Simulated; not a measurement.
# Electrostatic potential of Ni(331)

A slab of Ni(331) between vacuum on both sides (PBE, 24 × 12 k-points in the plane). The curve is the electrostatic potential energy of an electron, averaged over planes parallel to the surface; zero is the Fermi level.

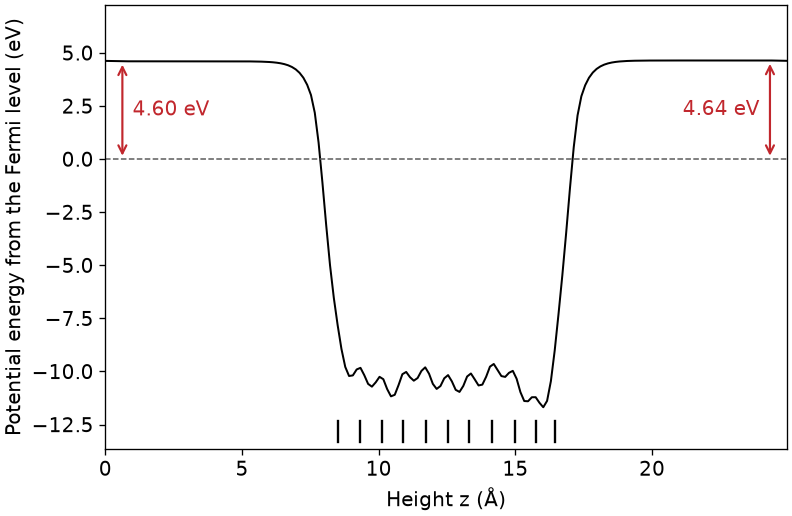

Away from the slab the potential is flat, and its height above the Fermi level is the work function: 4.64 eV on the upper face and 4.60 eV on the lower one. The difference of 0.04 eV is the step that the slab's dipole makes between its two sides. The ticks at the foot mark the 11 atomic layers, 7.9 Å from the first to the last. Near the lower face the layers keep the bulk's spacing, near the upper one they are relaxed. Near the atoms the curve depends on how their cores are smoothed; only its flat parts count here.

Unless a measurement is named, the values are calculated.

The run (SCF and DOS, PBE, spin-polarised, Ni, 11 atoms, k-mesh 24×12×1, cutoff 420 eV) took 20 min on 4 threads of Arm Neoverse V1, shared host.
